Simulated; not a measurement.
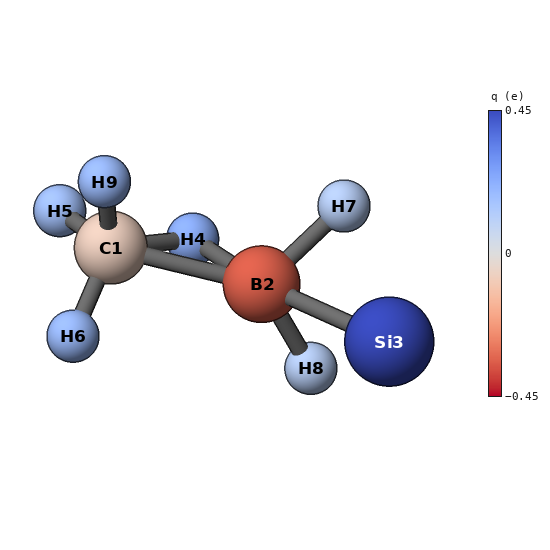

Atoms are coloured by their Mulliken charges. Charge +1, singlet. The computed structure is the end point of a PBE-D4/def2-SVP optimisation. No frequency run is at hand to confirm it as a minimum. Properties computed with RKS PBE-D4/def2-SVP.

List the Mulliken charges.

```
atom  value (e)
  C1      −0.07
  B2      −0.33
 Si3       0.45
  H4       0.22
  H5       0.16
  H6       0.18
  H7       0.11
  H8       0.11
  H9       0.18
```

Mulliken values depend strongly on the basis set and can even reverse the polarity of a bond.

The run behind this (9 atoms in its input) took 29 s on 2 threads of Arm Neoverse V2. The host was shared, and the program was a development build.
